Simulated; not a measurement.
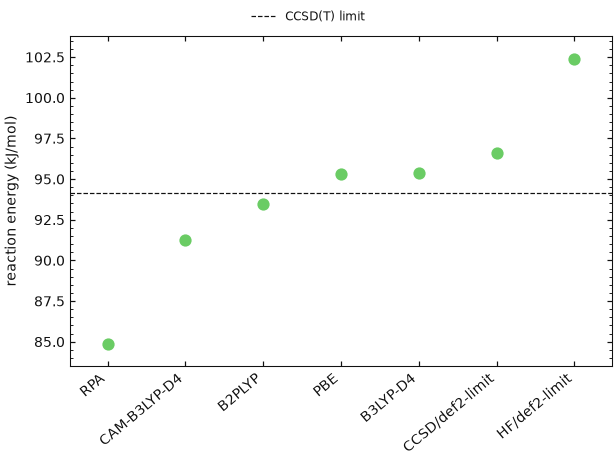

Electronic reaction energy of InHSeCl₂ ([Cl][In]([Cl])[SeH]) + CH₄O (CO) → CH₃Cl₂InO (C[O][In]([Cl])[Cl]) + H₂Se ([SeH2]) (SMILES in brackets) at several levels (functionals in def2-TZVPP unless a basis is named), isolated molecules at PBE0-D4 triple-zeta geometries, minima by their frequencies, no zero-point or thermal terms. The line is frozen-core CCSD(T) at the basis limit (MP2 extrapolated from triple and quadruple zeta, plus CCSD(T) less MP2 in a smaller set). RPA and B2PLYP hold a correlation term that converges slowly with the basis, so part of the distance to the limit is basis error. No dispersion term is added to B2PLYP and PBE. Core potentials past Kr.

What do zero-point energy and temperature add?

Answer. Zero-point change −12.4 kJ/mol; at 298.15 K and 1 bar the CCSD(T) limit plus thermal terms gives an enthalpy of reaction of 83.6 and a free energy of 82.3 kJ/mol (harmonic PBE0-D4 modes, ideal gas).

Give the values.

Answer.
```
          level  kJ/mol  less CCSD(T) limit
            RPA    84.9                −9.3
   CAM-B3LYP-D4    91.2                −2.9
         B2PLYP    93.5                −0.7
            PBE    95.3                 1.2
       B3LYP-D4    95.4                 1.2
CCSD/def2-limit    96.6                 2.5
  HF/def2-limit   102.4                 8.3
  CCSD(T) limit    94.1                 0.0
```

Known limits of this run: no scalar relativity up to krypton; outer-core shells are correlated without core-valence functions, which makes the correlated values less sure; spin-orbit coupling is left out, and with In it can shift these values; one conformer of each flexible molecule.
